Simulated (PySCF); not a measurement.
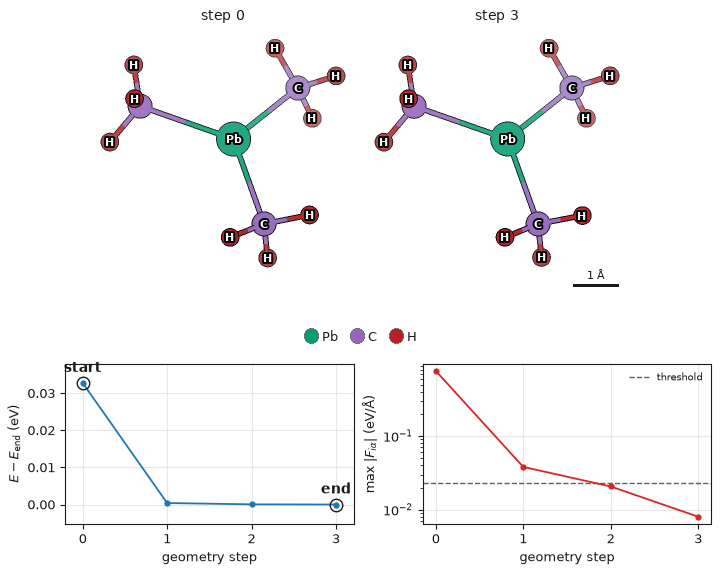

First and last geometry of a relaxation of C₃H₉Pb (charge +1), with the history of the run. Style: ball-and-stick. Shown from a free direction.

The start is a saddle point found before, displaced along its imaginary mode.

These are results of RKS PBE, Pb def2-SVP with ECP60, C def2-SVP, H def2-SVP; non-relativistic Hamiltonian with scalar-relativistic core potentials; density fitting in PySCF, not measurements. 

**Read the history and describe the run.**

It converged. Over 3 geometry steps the energy falls by 0.033 eV. The largest force component goes from 0.77 to 0.008 eV/Å. The largest move after the best rigid fit is that of an H atom, 0.029 Å. By element the largest moves are H 0.029 Å, Pb 0.002 Å, C 0.002 Å. Among the contacts that change: C–H 1.136 → 1.109 Å. Cost: 21 s on 2 threads of AMD EPYC 7R43 64-Core Processor (Zen 3) (shared host), peak memory 2 GiB.
